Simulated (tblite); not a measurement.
**[GeF6]2− ([GeF6]2-) at GFN1-xTB**

Aim: the vertical singlet–triplet gap of [GeF6]2− ([GeF6]2-) at GFN1-xTB, from 2 runs. 

The results are computed with tblite 0.8.0.

4 further runs of the same task are left out: 4 set aside as unsound or not needed.

### 1 The structure to begin with

[GeF6]2−: 7 atoms, total charge -2, spin state singlet. As SMILES, `[F][Ge-2]([F])([F])([F])([F])[F]`. Geometry: a GFN2-xTB relaxation, a rough one for these elements and not checked as a minimum.

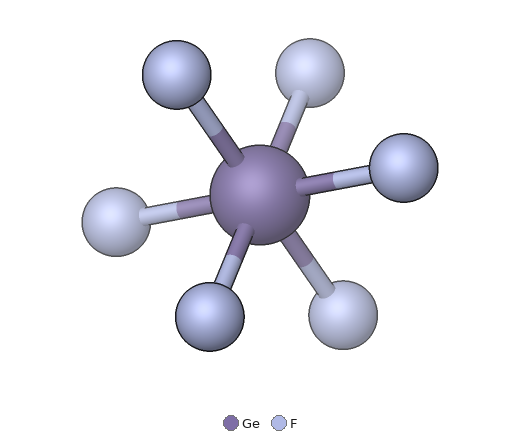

The structure, seen from a chosen angle (germanium purple, fluorine light blue).

### 2 Energy and forces at GFN1-xTB

Input file calc.py:

```python
import json
import numpy as np
from ase import Atoms
from ase.units import Bohr
from tblite.ase import TBLite
from ase.units import Hartree
from ase.units import Debye

system = Atoms(["Ge", "F", "F", "F", "F", "F", "F"], positions=Bohr * np.array([
    [0.000624, -0.000283, 0.001209],
    [-0.036547, -0.020315, 3.447654],
    [0.037776, 0.021108, -3.447465],
    [3.444933, 0.009335, 0.037454],
    [-3.446898, -0.011244, -0.036869],
    [-0.012302, 3.449487, 0.017574],
    [0.012416, -3.448089, -0.019559],
]))
start = system.get_positions()

system.calc = TBLite(
    method="GFN1-xTB",
    charge=-2,
    accuracy=0.1,
    spin_polarization=1.0,
    verbosity=0,
)
print(f"Energy: {system.get_potential_energy() / Hartree:.6f} Eh")
print(f"Dipole: {np.linalg.norm(system.get_dipole_moment()) / Debye:.4f} D")
print("Charges:", np.round(system.get_charges(), 4))
print("Forces (eV/angstrom):")
for a, F in zip(system, system.get_forces()):
    print(f"{a.symbol:<2} {F[0]:11.6f} {F[1]:11.6f} {F[2]:11.6f}")
json.dump(dict(energy=system.get_potential_energy(), forces=system.get_forces().tolist(), dipole=system.get_dipole_moment().tolist(), charges=system.get_charges().tolist(),
               symbols=system.get_chemical_symbols(), start=start.tolist(), final=system.positions.tolist()), open("results.json", "w"))
```

The run is started by

```console
$ python calc.py
```

Output:

```text
Energy: -32.989609 Eh
Dipole: 0.0147 D
Charges: [ 0.7239 -0.4538 -0.4542 -0.4534 -0.4539 -0.4545 -0.4541]
Forces (eV/angstrom):
Ge   -0.007761    0.003963   -0.010979
F    -0.003089    0.001118    0.221555
F     0.001562   -0.001095   -0.218095
F     0.229426    0.004097    0.003849
F    -0.219583   -0.001728   -0.001123
F     0.001161    0.213770    0.006015
F    -0.001715   -0.220126   -0.001224
```

Wall time 0.12 s (1 thread of Intel Xeon 6975P-C (Granite Rapids), shared host).

### 3 The triplet, same level

Input file job.py:

```python
"""GFN1-xTB energy and gradient with ASE"""
import json
import numpy as np
from ase import Atom, Atoms
from tblite.ase import TBLite
from ase.units import Debye

atoms = Atoms([
    Atom("Ge", (0.000330, -0.000150, 0.000640)),
    Atom("F", (-0.019340, -0.010750, 1.824420)),
    Atom("F", (0.019990, 0.011170, -1.824320)),
    Atom("F", (1.822980, 0.004940, 0.019820)),
    Atom("F", (-1.824020, -0.005950, -0.019510)),
    Atom("F", (-0.006510, 1.825390, 0.009300)),
    Atom("F", (0.006570, -1.824650, -0.010350)),
])
start = atoms.get_positions()

atoms.calc = TBLite(
    method="GFN1-xTB",
    charge=-2,
    multiplicity=3,
    accuracy=0.1,
    spin_polarization=1.0,
)
print(f"Energy: {atoms.get_potential_energy():.6f} eV")
print(f"Dipole: {np.linalg.norm(atoms.get_dipole_moment()) / Debye:.4f} D")
print("Charges:", np.round(atoms.get_charges(), 4))
print("Forces (eV/angstrom):")
for a, F in zip(atoms, atoms.get_forces()):
    print(f"{a.symbol:<2} {F[0]:11.6f} {F[1]:11.6f} {F[2]:11.6f}")
json.dump(dict(energy=atoms.get_potential_energy(), forces=atoms.get_forces().tolist(), dipole=atoms.get_dipole_moment().tolist(), charges=atoms.get_charges().tolist(),
               symbols=atoms.get_chemical_symbols(), start=start.tolist(), final=atoms.positions.tolist()), open("results.json", "w"))
```

The run is started by

```console
$ python job.py
```

Output:

```text
------------------------------------------------------------
  cycle        total energy    energy error   density error
------------------------------------------------------------
      1     -32.29129691709  -3.2298640E+01   4.1119838E-01
      2     -32.70271294162  -4.1141602E-01   1.8707901E-01
      3     -32.60703549119   9.5677450E-02   2.0049630E-01
      4     -32.68069710762  -7.3661616E-02   1.1891334E-01
      5     -32.56707119066   1.1362592E-01   2.1561877E-01
      6     -32.63568155585  -6.8610365E-02   1.5934526E-01
      7     -32.67208190448  -3.6400349E-02   1.1743779E-01
      8     -32.67167691223   4.0499225E-04   1.1826225E-01
      9     -32.67166707023   9.8419964E-06   1.1851361E-01
     10     -32.68254986702  -1.0882797E-02   1.0060038E-01
     11     -32.67934627941   3.2035876E-03   9.8855332E-02
     12     -32.70024963808  -2.0903359E-02   5.4287462E-02
     13     -32.70630784216  -6.0582041E-03   2.7208208E-02
     14     -32.70808193054  -1.7740884E-03   1.1840754E-02
     15     -32.70826899208  -1.8706155E-04   8.5405779E-03
     16     -32.70846378086  -1.9478878E-04   2.7630732E-03
     17     -32.70847944793  -1.5667076E-05   1.1033818E-03
     18     -32.70848118468  -1.7367413E-06   7.6576959E-04
     19     -32.70848244073  -1.2560560E-06   3.3046721E-04
     20     -32.70848272623  -2.8549756E-07   1.0720616E-04
     21     -32.70848274742  -2.1186558E-08   4.7428970E-05
     22     -32.70848275335  -5.9342469E-09   1.1445403E-05
     23     -32.70848275356  -2.1466917E-10   6.2245725E-06
     24     -32.70848275365  -8.9897867E-11   1.7235207E-06
------------------------------------------------------------

 total:                                   0.009 sec
Energy: -890.043150 eV
Dipole: 0.0123 D
Charges: [ 0.6871 -0.448  -0.4477 -0.4477 -0.4478 -0.448  -0.4479]
Forces (eV/angstrom):
Ge    0.010396   -0.006801    0.003347
F    -0.044452   -0.028066    4.480803
F     0.052162    0.024819   -4.484265
F     4.481734    0.010613    0.049160
F    -4.506119   -0.017156   -0.047797
F    -0.012444    4.484142    0.023960
F     0.018722   -4.467551   -0.025207
```

Run time: 0.12 s. Hardware: 1 thread of Intel Xeon 6975P-C (Granite Rapids), shared host.

### 4 Summary of results

At GFN1-xTB:

```
                                        quantity         value
                           singlet: total energy  -32.98961 Eh
               singlet: largest force on an atom    0.229 eV/Å
                           triplet: total energy  -32.70848 Eh
               triplet: largest force on an atom    4.506 eV/Å
vertical energy of the triplet above the singlet      7.650 eV
```

What this shows: At this shape the triplet lies 7.65 eV (738 kJ/mol) above the singlet. For an anion a state so high probably lies above electron detachment. Mulliken charges (triplet) run from -0.45 on F2 to +0.69 on Ge1.
